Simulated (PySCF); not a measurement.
**C$_{7}$H$_{10}$AlF$_{3}$O$_{2}$ (SMILES CC1=CC(=[O]->[Al]([CH3])([CH3])[O]1)C(F)(F)F): density, localisation and related maps**

The calculation's input:

```
{"job": {"kind": "nmr", "xc": "PBE0", "basis": {"default": "pcSseg-1", "Al": "pcSseg-2"}}, "charge": 0, "multiplicity": 1}
Al     1.244945     0.014944     0.871154
C      0.968139    -0.026882     2.804547
H     -0.091095     0.106250     3.081053
H      1.542739     0.759318     3.322433
H      1.294788    -0.991088     3.230573
C      2.996486     0.039770     0.007902
H      2.928855    -0.073144    -1.087043
H      3.643386    -0.773080     0.379168
H      3.531766     0.984445     0.204795
O      0.165946     1.346732     0.110642
C     -0.874082     1.240383    -0.607844
C     -1.509524     2.520551    -1.040298
C     -1.420571    -0.000144    -0.994303
C     -0.835324    -1.202198    -0.609283
C     -1.504961    -2.502162    -1.079908
F     -1.527302    -2.553307    -2.413019
F     -2.767693    -2.545497    -0.651519
F     -0.869549    -3.565208    -0.627177
O      0.198989    -1.352164     0.097134
H     -0.782631     3.092141    -1.638456
H     -1.732626     3.126572    -0.149024
H     -2.424461     2.366016    -1.623832
H     -2.318960    -0.022599    -1.609466
```

Launched as:

```sh
OMP_NUM_THREADS=2 python probes_run.py task.json out
```

Geometry: PBE0-D3(BJ)/def2-SVP.

Computed with PBE0/pcSseg-1 Al:pcSseg-2, SCF density, gas phase, non-relativistic in PySCF.

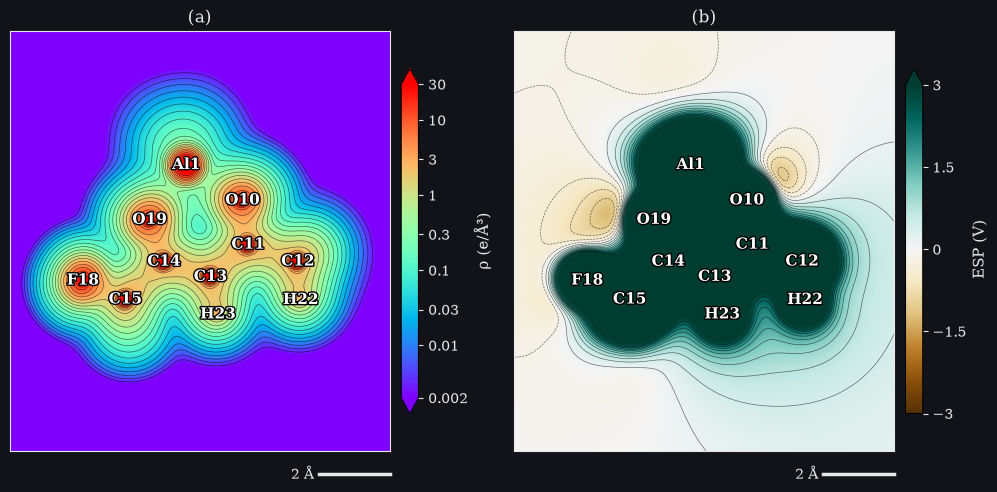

Figure 1. (a) total electron density; (b) molecular electrostatic potential on the plane of atoms O10, C11 and C13.

Describe what can be read from this map.

Atoms in the plane: Al, O, C, F and H.
C–O (1.26 Å): the density is about 2.9 e/Å³ at the midpoint.
C–F (1.32 Å): the density is about 2.5 e/Å³ at the midpoint.
C–C (1.39 Å): the density is about 2.1 e/Å³ at the midpoint.
Al–O (1.88 Å): ρ is about 0.59 e/Å³ halfway.
C–H (1.09 Å): ρ at the midpoint is about 2 e/Å³.
In this plane, outside the dense part of the molecule, the potential is most negative (−1.3 V) near O19.

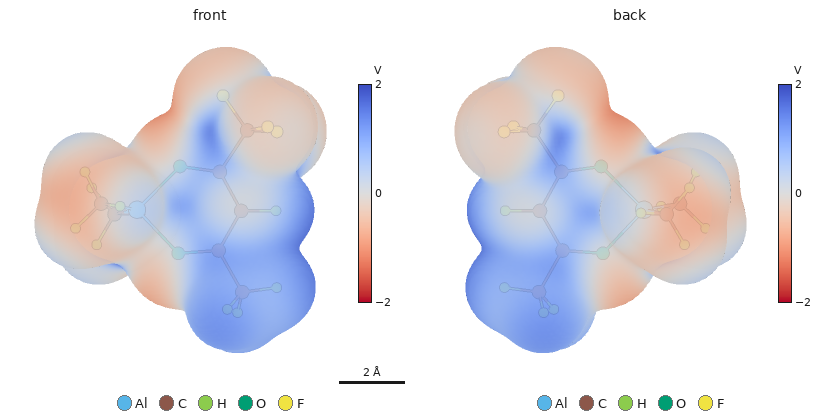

Figure 2. The electrostatic potential painted on the density surface at 0.002 e/bohr³, seen from the front and from behind; the colour scale runs from red (negative) to blue (positive).

Describe the electrostatic potential map.

The most negative region (about −1.0 V) lies over F18 and O19, the most positive (about +1.5 V) over Al1, H22 and H23.

How polar is the molecule by this calculation?

Its dipole moment is 3.84 D.

Time and hardware: a run of the PBE0/pcSseg-1 Al:pcSseg-2 NMR shielding calculation behind this (23 atoms in its input) took 71 s on 2 threads of Intel Xeon Platinum 8488C, with a peak memory of 2.4 GiB. The host was shared with other jobs, which can slow a run.
